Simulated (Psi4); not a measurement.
**TiH4 (SMILES [H][Ti]([H])([H])[H]): CCSD(T)/pcSseg-1 (density fitting, density fitting for correlation)**

What is the energy change on altering one bond length of TiH4 at CCSD(T)/pcSseg-1 (density fitting, density fitting for correlation)? 

Program for the calculation: Psi4 1.11.

9 further runs of the same task are left out: 2 that didn't finish, 7 set aside as unsound or not needed.

## (1) Starting point

TiH4: 5 atoms, total charge 0, spin state singlet. As SMILES, `[H][Ti]([H])([H])[H]`. The shape comes from GFN2-xTB, which is rough for such elements, and wasn't checked as a minimum.

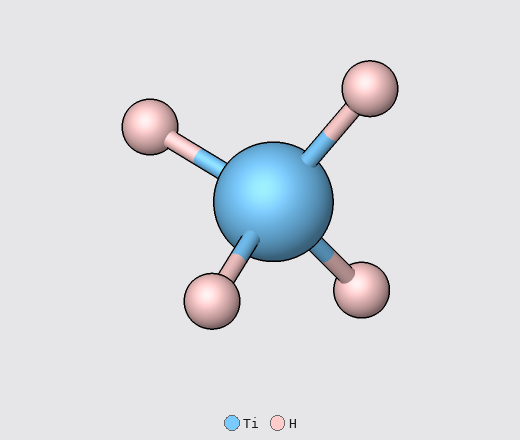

Viewed from a chosen angle; titanium blue, hydrogen pink.

## (2) The energy at CCSD(T)/pcSseg-1 (density fitting, density fitting for correlation)

File h4ti.xyz:

```xyz
5
H4Ti
Ti    -0.000010    -0.000210    -0.000150
H      0.010960    -0.016820     1.730970
H      1.628940     0.010440    -0.586290
H     -0.824250     1.416520    -0.557510
H     -0.815640    -1.409940    -0.587010
```

File calc.py:

```python
import psi4

psi4.set_memory('1600 MB')
psi4.set_num_threads(1)
psi4.set_output_file('output.dat', False)

with open('h4ti.xyz') as f:
    atoms = ''.join(f.readlines()[2:])
m = psi4.geometry('0 1\n' + atoms + 'symmetry c1')

psi4.set_options({
    'reference': 'rhf',
    'scf_type': 'df',
    'freeze_core': True,
    'cc_type': 'df',
})

result = psi4.energy('ccsd(t)/pcSseg-1')
print(f'ccsd(t)/pcSseg-1 energy: {result:.10f} Eh')
```

Started as:

```console
$ python calc.py
```

output.dat:

```text
Psi4 1.11 release

    For method 'CCSD(T)', SCF Algorithm Type (re)set to DISK_DF.

   => Loading Basis Set <=

    Name: PCSSEG-1
    Role: ORBITAL
    Keyword: BASIS

         ---------------------------------------------------------
                                   SCF
                              RHF Reference
                        1 Threads,   1525 MiB Core
         ---------------------------------------------------------

  ==> Geometry <==

    Molecular point group: c1
    Full point group: C1

    Geometry (in Angstrom), charge = 0, multiplicity = 1:

       Center              X                  Y                   Z               Mass
    ------------   -----------------  -----------------  -----------------  -----------------
         TI          -0.000000969450    -0.000020164550    -0.000014735633    47.947941980000
         H            0.010969030550    -0.016630164550     1.731105264367     1.007825032230
         H            1.628949030550     0.010629835450    -0.586154735633     1.007825032230
         H           -0.824240969450     1.416709835450    -0.557374735633     1.007825032230
         H           -0.815630969450    -1.409750164550    -0.586874735633     1.007825032230

  Running in c1 symmetry.

  Rotational constants: A =      2.09376  B =      2.09311  C =      2.09170 [cm^-1]
  Rotational constants: A =  62769.22173  B =  62749.85813  C =  62707.54098 [MHz]
  Nuclear repulsion =   28.021838281682800

  Charge       = 0
  Multiplicity = 1
  Electrons    = 26
  Nalpha       = 13
  Nbeta        = 13

  ==> Algorithm <==

  SCF Algorithm Type is DISK_DF.
  DIIS enabled.
  MOM disabled.
  Fractional occupation disabled.
  Guess Type is SAD.
  Energy threshold   = 1.00e-08
  Density threshold  = 1.00e-08
  Integral threshold = 1.00e-12

  ==> Primary Basis <==

  Basis Set: PCSSEG-1
    Blend: PCSSEG-1
    Number of shells: 27
    Number of basis functions: 65
    Number of Cartesian functions: 71
    Spherical Harmonics?: true
    Max angular momentum: 3

   => Loading Basis Set <=

    Name: (PCSSEG-1 AUX)
    Role: JKFIT
    Keyword: DF_BASIS_SCF

  ==> Integral Setup <==

  ==> DiskDFJK: Density-Fitted J/K Matrices <==

    J tasked:                  Yes
    K tasked:                  Yes
    wK tasked:                  No
    Integrals threads:           1
    Memory [MiB]:             1144
    Algorithm:                Core
    Integral Cache:           SAVE
    Schwarz Cutoff:          1E-12
    Fitting Condition:       1E-10

   => Auxiliary Basis Set <=

  Basis Set: (PCSSEG-1 AUX)
    Blend: DEF2-UNIVERSAL-JKFIT
    Number of shells: 82
    Number of basis functions: 336
    Number of Cartesian functions: 457
    Spherical Harmonics?: true
    Max angular momentum: 6

  Minimum eigenvalue in the overlap matrix is 3.5079070763E-02.
  Reciprocal condition number of the overlap matrix is 8.7006815467E-03.
    Using symmetric orthogonalization.

  ==> Pre-Iterations <==

  SCF Guess: Superposition of Atomic Densities via on-the-fly atomic UHF (no occupation information).

   -------------------------
    Irrep   Nso     Nmo
   -------------------------
     A         65      65
   -------------------------
    Total      65      65
   -------------------------

  ==> Iterations <==

                           Total Energy        Delta E     RMS |[F,P]|

   @DF-RHF iter SAD:  -849.59748785427723   -8.49597e+02   0.00000e+00
   @DF-RHF iter   1:  -850.32920891511253   -7.31721e-01   7.09367e-03 DIIS/ADIIS
   @DF-RHF iter   2:  -850.36194030463719   -3.27314e-02   8.77140e-03 DIIS/ADIIS
   @DF-RHF iter   3:  -850.47738745834931   -1.15447e-01   6.51934e-04 DIIS/ADIIS
   @DF-RHF iter   4:  -850.47827000487780   -8.82547e-04   2.18035e-04 DIIS/ADIIS
   @DF-RHF iter   5:  -850.47840913999357   -1.39135e-04   3.58209e-05 DIIS
   @DF-RHF iter   6:  -850.47841390867609   -4.76868e-06   1.23577e-05 DIIS
   @DF-RHF iter   7:  -850.47841425237209   -3.43696e-07   1.99770e-06 DIIS
   @DF-RHF iter   8:  -850.47841426338402   -1.10119e-08   1.82076e-07 DIIS
   @DF-RHF iter   9:  -850.47841426361185   -2.27828e-10   2.06104e-08 DIIS
   @DF-RHF iter  10:  -850.47841426361276   -9.09495e-13   2.82141e-09 DIIS
  Energy and wave function converged.

  ==> Post-Iterations <==

    Orbital Energies [Eh]
    ---------------------

    Doubly Occupied:

       1A   -183.468363     2A    -21.634338     3A    -18.025248
       4A    -18.025246     5A    -18.025244     6A     -3.027169
       7A     -1.952671     8A     -1.952662     9A     -1.952658
      10A     -0.479878    11A     -0.452797    12A     -0.452753
      13A     -0.452733

    Virtual:

      14A      0.039379    15A      0.039388    16A      0.039407
      17A      0.060459    18A      0.060487    19A      0.091705
      20A      0.232503    21A      0.232614    22A      0.232667
      23A      0.295279    24A      0.420587    25A      0.420602
      26A      0.453043    27A      0.453059    28A      0.453096
      29A      0.710028    30A      0.821873    31A      0.821881
      32A      0.821895    33A      1.478188    34A      1.478222
      35A      1.478237    36A      1.819096    37A      1.819165
      38A      1.819208    39A      1.856157    40A      1.856179
      41A      2.086453    42A      2.086469    43A      2.086506
      44A      2.141581    45A      2.264946    46A      2.265006
      47A      2.265126    48A      2.385483    49A      2.385792
      50A      2.614643    51A      2.614847    52A      2.614938
      53A      2.855079    54A      2.855123    55A      2.855142
      56A      3.169478    57A      3.169661    58A      3.170073
      59A      3.243355    60A      9.837832    61A      9.838043
      62A      9.838145    63A     46.367374    64A     46.367510
      65A     46.367576

    Final Occupation by Irrep:
              A
    DOCC [    13 ]
    NA   [    13 ]
    NB   [    13 ]

  @DF-RHF Final Energy:  -850.47841426361276

   => Energetics <=

    Nuclear Repulsion Energy =             28.0218382816828004
    One-Electron Energy =               -1217.1969852944307604
    Two-Electron Energy =                 338.6967327491351512
    Total Energy =                       -850.4784142636126489

Computation Completed

Properties will be evaluated at   0.000000,   0.000000,   0.000000 [a0]

Properties computed using the SCF density matrix

 Multipole Moments:

 ------------------------------------------------------------------------------------
     Multipole            Electronic (a.u.)      Nuclear  (a.u.)        Total (a.u.)
 ------------------------------------------------------------------------------------

 L = 1.  Multiply by 2.5417464519 to convert [e a0] to [Debye]
 Dipole X            :         -0.0000935            0.0000469           -0.0000466
 Dipole Y            :         -0.0015388            0.0009746           -0.0005642
 Dipole Z            :         -0.0011208            0.0007122           -0.0004086
 Magnitude           :                                                    0.0006982

 ------------------------------------------------------------------------------------

	total time  =          0 seconds =       0.00 minutes
  Constructing Basis Sets for FNOCC...

   => Loading Basis Set <=

    Name: (PCSSEG-1 AUX)
    Role: JKFIT
    Keyword: DF_BASIS_SCF

   => Loading Basis Set <=

    Name: (PCSSEG-1 AUX)
    Role: RIFIT
    Keyword: DF_BASIS_CC

        *******************************************************
        *                                                     *
        *                       DF-CCSD                       *
        *                 Density-fitted CCSD                 *
        *                                                     *
        *                                                     *
        *******************************************************

  ==> 3-index integrals <==

 => Primary Basis Set <=

  Basis Set: PCSSEG-1
    Blend: PCSSEG-1
    Number of shells: 27
    Number of basis functions: 65
    Number of Cartesian functions: 71
    Spherical Harmonics?: true
    Max angular momentum: 3

 => Auxiliary Basis Set <=

  Basis Set: (PCSSEG-1 AUX)
    Blend: DEF2-SVP-RI
    Number of shells: 57
    Number of basis functions: 199
    Number of Cartesian functions: 259
    Spherical Harmonics?: true
    Max angular momentum: 5

  DFTensor Memory: Qso construction needs 0.013 GiB; user supplied 1.416 GiB.
    Number of auxiliary functions:         199

  ==> Memory <==

        Total memory available:              1.490 [GiB]
        CCSD memory requirements:            0.019 [GiB]
            3-index integrals:               0.007 [GiB]
            CCSD intermediates:              0.012 [GiB]
        (T) algorithm:                       0.001 [GiB] (low-memory)

  ==> Input parameters <==

        Freeze core orbitals?                 yes
        Use frozen natural orbitals?           no
        r_convergence:                  1.000e-07
        e_convergence:                  1.000e-06
        Number of DIIS vectors:                 8
        Number of frozen core orbitals:         9
        Number of active occupied orbitals:     4
        Number of active virtual orbitals:     52
        Number of frozen virtual orbitals:      0

  Begin singles and doubles coupled cluster iterations

   Iter  DIIS          Energy       d(Energy)          |d(T)|     time
      0   0 1   -0.1425920152   -0.1425920152    0.2624265415        0
      1   1 1   -0.1532399599   -0.0106479447    0.0987264725        0
      2   2 1   -0.1660812552   -0.0128412952    0.0408508277        0
      3   3 1   -0.1697565162   -0.0036752611    0.0235676169        0
      4   4 1   -0.1698605818   -0.0001040656    0.0057066872        0
      5   5 1   -0.1698007783    0.0000598035    0.0015744665        0
      6   6 1   -0.1698061824   -0.0000054040    0.0003816378        0
      7   7 1   -0.1698129784   -0.0000067960    0.0001155967        0
      8   8 1   -0.1698141334   -0.0000011550    0.0000374616        0
      9   8 2   -0.1698138968    0.0000002366    0.0000114493        0
     10   8 3   -0.1698139501   -0.0000000534    0.0000029713        0
     11   8 4   -0.1698139921   -0.0000000420    0.0000008389        0
     12   8 5   -0.1698140107   -0.0000000186    0.0000002578        1
     13   8 6   -0.1698140035    0.0000000072    0.0000001008        0
     14   8 7   -0.1698140028    0.0000000007    0.0000000480        0

  CCSD iterations converged!

        T1 diagnostic:                        0.041632171140
        D1 diagnostic:                        0.067690389984

        OS MP2 correlation energy:           -0.123976377947
        SS MP2 correlation energy:           -0.018615637296
        MP2 correlation energy:              -0.142592015243
      * MP2 total energy:                  -850.621006278855

        OS CCSD correlation energy:          -0.153882506114
        SS CCSD correlation energy:          -0.015931496659
        CCSD correlation energy:             -0.169814002773
      * CCSD total energy:                 -850.648228266386

  Total time for CCSD iterations:       0.87 s (user)
                                        0.18 s (system)
                                           1 s (total)

  Time per iteration:                   0.06 s (user)
                                        0.01 s (system)
                                        0.07 s (total)

	total time  =          1 seconds =       0.02 minutes

        *******************************************************
        *                                                     *
        *                      CCSD(T)                        *
        *                                                     *
        *******************************************************

        Using low-memory algorithm.

        num_threads:                      1
        available memory:        1525.88 mb
        memory requirements:        0.69 mb

        Number of abc combinations: 24804

        Computing (T) correction...

        % complete  total time
              10.0         0 s
              20.0         0 s
              30.0         0 s
              40.0         0 s
              50.0         0 s
              60.0         0 s
              70.0         0 s
              80.0         0 s
              90.0         0 s

        (T) energy                            -0.011240709710

        CCSD(T) correlation energy            -0.181054712483
      * CCSD(T) total energy                -850.659468976096

	total time  =          0 seconds =       0.00 minutes

	total time  =          0 seconds =       0.00 minutes
```

On the terminal:

```text
ccsd(t)/pcSseg-1 energy: -850.6594689761 Eh
```

Run time: 3.6 s. Hardware: 1 thread of Intel Xeon Platinum 8375C at 2.90GHz (Ice Lake), shared host; peak memory 0.22 GiB.

[end of part 1 of 2]
